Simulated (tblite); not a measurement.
# Relaxed scan, with input and output: C3H7FSn

The run: relaxed scan of C3H7FSn. Method and program: GFN2-xTB relaxed scan under a harmonic restraint, gas phase (tblite 0.8.0).

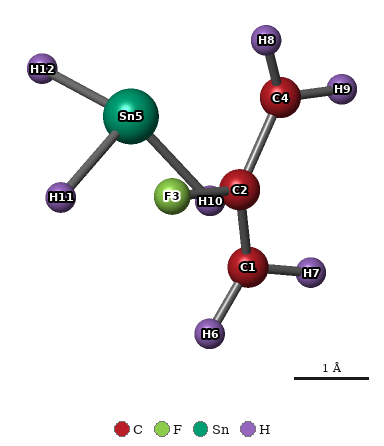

**Figure 1.** The input geometry (ball-and-stick view, seen at a tilt; atoms are numbered from 1 in the order of the input). Sticks mark near contacts. Bond lengths as drawn: C–C 1.36 to 1.39 Å, C–F 1.35 Å, C–H 1.07 to 1.08 Å and H–Sn 1.75 to 1.86 Å.

### Input
```
{"job": {"xc": "GFN2-xTB", "basis": "xTB", "coordinate": [["d", [4, 3], 1], ["d", [4, 0], -1]], "kind": "drive"}, "charge": 0, "multiplicity": 1}
C     -1.054334    -0.932062     0.107057
C     -0.861214     0.116390    -0.741282
F     -0.564685    -0.176324    -2.028134
C     -0.700149     1.451157    -0.382326
Sn     1.685734     0.079822     0.560806
H     -1.111910    -1.929713    -0.292291
H     -1.512192    -0.759545     1.063001
H     -0.501976     2.194294    -1.133299
H     -1.056063     1.782023     0.574852
H      0.645899    -0.659912     1.784607
H      1.592244    -1.153341    -0.679157
H      3.457990    -0.008247     1.118293
```

The first line tells a small driver script what to run in tblite; the rest is the geometry in Å.

Run on 1 CPU thread, shared host.

Command:
```bash
OMP_NUM_THREADS=1 python <driver script> task.json out
```

### What the program printed
```
point  coordinate     E/eV
  0     -0.283     -455.04459
  1     -0.425     -455.27806
  2     -0.567     -455.49236
  3     -0.704     -455.66322
  4     -0.841     -455.79715
  5     -0.978     -455.89455
  6     -1.118     -455.95979
  7     -1.258     -455.99712
```

### Results in brief

```csv
quantity,value
outcome,converged
wall time,1.8 s
peak memory,0.19 GiB
```

Hardware used: one thread of Intel Xeon Platinum 8259CL. The machine was shared with other jobs.
